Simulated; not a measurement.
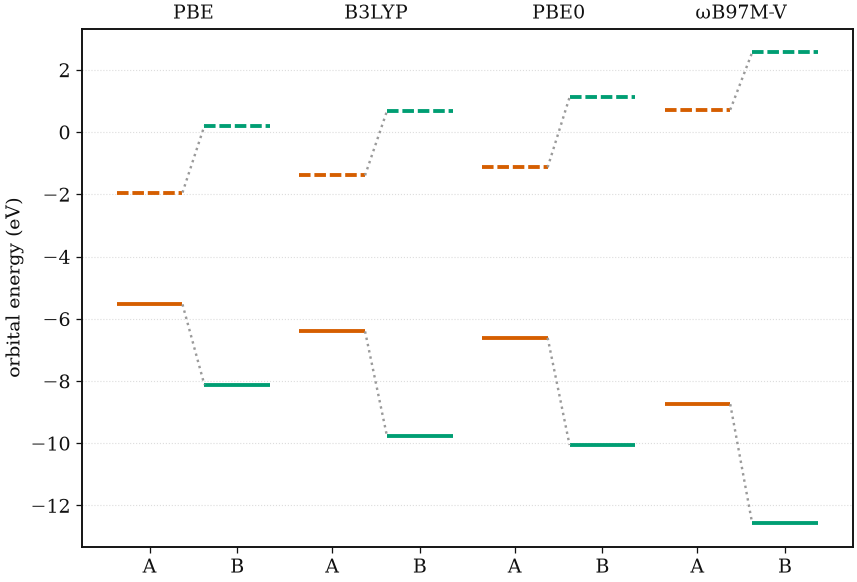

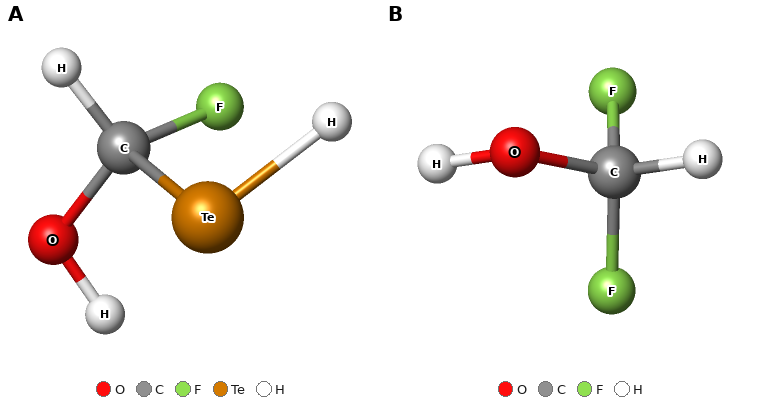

One change: A, CH₃FOTe (SMILES O[C@H](F)[TeH]), becomes B, CH₂F₂O (SMILES OC(F)F). TeH on C is replaced by F. HOMO (solid) and LUMO (dashed) computed in def2-TZVPP at PBE0-D4/def2-TZVP geometries, both minima by their frequencies, gas phase. Empty levels above zero depend strongly on the basis.

Q: What does the change do to HOMO and LUMO?

A: PBE: the HOMO falls by 2.59 eV, the LUMO rises by 2.15 eV, and the separation goes from 3.59 to 8.33 eV. B3LYP: the HOMO falls by 3.37 eV, the LUMO rises by 2.07 eV, and the separation goes from 5.01 to 10.45 eV. PBE0: the HOMO falls by 3.44 eV, the LUMO rises by 2.25 eV, and the separation goes from 5.48 to 11.17 eV. ωB97M-V: the HOMO falls by 3.83 eV, the LUMO rises by 1.84 eV, and the separation goes from 9.46 to 15.13 eV.

Q: Do the functionals agree on the effect?

A: They agree on the direction for both levels; the HOMO shift lies between −3.83 and −2.59 eV and the LUMO shift between 1.84 and 2.25 eV, while the separations themselves differ by up to 6.8 eV between functionals.

Known limits of this run: core potentials past krypton; spin-orbit coupling is left out, and with Te it can shift these values.
